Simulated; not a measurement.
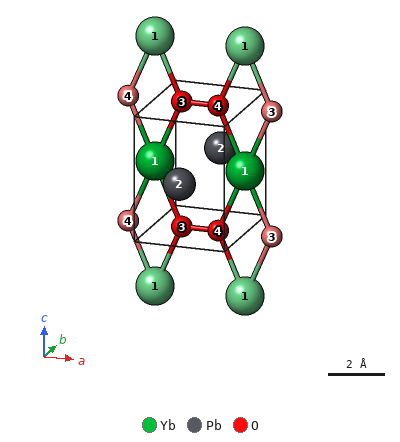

*The structure (ball-and-stick view of the cell of the calculation, seen at an oblique angle; neighbours outside the cell are drawn fainter; atoms are numbered from 1 in the order of the input). An atom can appear more than once, as a periodic image.*

# Single-point calculation of YbPbO2 (part 1 of 3)

YbPbO2 (4 atoms in the cell), computed with DFT PBE, scalar-relativistic, plane waves, PAW, spin-polarised.

The structure was made by a generator, so it may or may not be a known phase. Figures and captions count atoms from 1; the log counts them from 0 in places.

## Input
```yaml
crystal:
  lattice:
    - [3.44430568, 0.0, 0.0]
    - [0.0, 4.45653474, 0.0]
    - [0.0, 0.0, 4.74387148]
  atoms:
    - { symbol: Yb, position: [0.0, 0.5, 0.5], spin: 1.0 }
    - { symbol: Pb, position: [0.5, 0.0, 0.5] }
    - { symbol: O, position: [0.29758755, 0.5, 0.0] }
    - { symbol: O, position: [0.70241245, 0.5, 0.0] }
basis:
  ecutwfc: 420
kpoints:
  mp_grid: { grid: [6, 4, 4] }
hamiltonian:
  xc: pbe
scf:
  occupations: { method: gaussian, width: 0.1 }
  lower_state_search: "off"
output:
  forces: true
  stress: true
  eigenvalues: true
  populations: true
magnetization:
  spin_polarized: true
```

Hardware: 1 thread of Intel Xeon @ 2.50GHz (Skylake/Cascade Lake), 189 GiB of memory available, shared host.

Launch command:
```bash
dft run input.yaml --threads 1 --pin off --max-ram 2560MiB --backend cpu --events-out ev --progress --plain --runs-dir out
```

## Output
```
Yb: projections on atomic orbitals take those of the free atom [Kr 4d10] 4f14 5s2 5p6 5d0 6s2, of charge +0.00 (hamiltonian.pseudopotentials.projection_atoms); the dataset's partial waves leave at most 1.5e-4 of an orbital's norm unspanned inside its sphere
Engine: dft, x86_64-unknown-linux-gnu
Pseudopotentials: kind: paw
Pseudopotential: Yb, paw, valence charge 24, recommended cutoff 420 eV (normal), Yb.paw
Pseudopotential: Pb, paw, valence charge 14, recommended cutoff 420 eV (normal), Pb.paw
Pseudopotential: O, paw, valence charge 6, recommended cutoff 420 eV (normal), O.paw
Functional definition: PBE
  parameter kappa = 0.804
  parameter beta = 0.06672455060314922
  exchange = pbe_x(kappa = kappa, mu = beta*pi^2/3)
  correlation = pbe_c(beta = beta)
Crystal: 4 atoms, lattice volume = 72.817 Å³
Basis set: ecut = 420 eV, 1427 PW (Γ), exchange–correlation on 48×60×64 points (8 copies of the dense FFT grid, shifted against one another)
Bands: 31, of which v1, the nominal top of the filled ones, is band 25 counted from 1 (24 counted from 0)
Symmetry: 8 space group operations
Space group: Pmmm (ITA 47), of the structure as read, at distance tolerance 4.2e-5 Å
Magnetic group: BNS 47.249 (UNI 347), of the structure as read, at distance tolerance 4.2e-5 Å
k-points: 36 of 96
Non-local potential: Yb, projectors of the file, l = 0: 3, l = 1: 2, l = 2: 2, l = 3: 3
Non-local potential: Pb, projectors of the file, l = 0: 2, l = 1: 2, l = 2: 2, l = 3: 2
Non-local potential: O, projectors of the file, l = 0: 2, l = 1: 2, l = 2: 1
PAW form: soft (Blöchl's): semilocal exchange-correlation on the pseudo side does not see the compensation charge
PAW one-centre angular grid: Yb, 590 points (default); XC on 64 Gauss nodes
PAW one-centre angular grid: Pb, 590 points (default); XC on 64 Gauss nodes
PAW one-centre angular grid: O, 110 points (default); XC on 64 Gauss nodes
Initial density: superposition of atomic densities (chi_scale 0.1, normalization cell, long waves kept (reshape's long-wave potential 0.06 eV rms))
Starting moments: Σ|m| = 1 μB on 1 of 4 sites
Initial wavefunctions: pseudopotential atomic-orbital guess
Functional: x = pbe(κ = 0.804, μ = 0.2195149727645171), c = pbe(β = 0.06672455060314922)
```

The PBE single point behind this (4 atoms in its input) took 60 s (wall time) on one thread of Intel Xeon at 2.5 GHz (Skylake/Cascade Lake). The machine was shared with other jobs. The program was a development build.
